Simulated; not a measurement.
# Is the response still linear at 0.4 V/Å? puckered GeSe bilayer, AA

The dipole of a slab grows in proportion to a weak field along its normal. Does the weak-field slope carry to a strong field?

How it was computed: unnamed code, plane waves with PAW datasets (the program's set soft_2), PBE-D3(BJ); atoms held at their relaxed places, 18 Å of vacuum, dipole correction, cell area 16.80 Å², 10×12 k-points, smearing 0.02585 eV. Without field the slab has a gap of 0.97 eV.

```
  run  field (V/Å)  dipole (e·Å)
run 1        −0.10      −0.09801
run 2        −0.05      −0.04901
run 3         0.00       0.00000
run 4         0.05       0.04902
run 5         0.10       0.09800
run 6         0.40             ?
```

**Question.** What value belongs in the row marked “?”, and how far can the other rows tell?

A least-squares line through the 5 rows shown has slope 0.980100 and intercept 0.000000; no row lies more than 0.00002 e·Å off it. A perfect conductor with that slope would be 180.95 × 0.98010 / 16.80 = 10.56 Å thick. At 0.40 it gives 0.980100 × 0.40 + 0.000000 = 0.39204 e·Å, beyond the rows fitted. Rounding and scatter of the rows alone allow about ±0.00006 e·Å there.

The run itself gives 0.39239 e·Å: a miss of +0.00035 e·Å. That is under 1 % of the induced dipole, so the response is still linear.

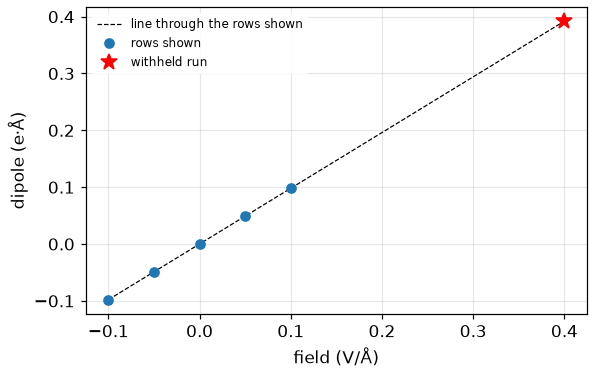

The fit and the withheld run.

**Limits.** Ions are held, so this is the electronic response. Of the series that stay linear within 1 %, this collection keeps about one in seven, and it keeps all that bend.

Measured cost of this study's runs, whether or not they are used above (PBE-D3(BJ), GeSe, 8 atoms, cutoff 420 eV), all on 4 threads of Intel Xeon at 2.50GHz (Skylake/Cascade Lake), shared host:

| run | k-mesh | runs | wall time |
| --- | --- | --- | --- |
| cell relaxation | 8×8×1 | 1 | 7.9 min |
| SCF, bands and DOS | 10×12×1 | 1 | 2.2 min |
| SCF and bands | 10×12×1 | 10 | 4.2 to 5.1 min each |

[Logs are printed without paths, hosts, clocks, repeated set-up lines and the standing remarks that a program may print on its own settings, such as how far it seeks lower states.]
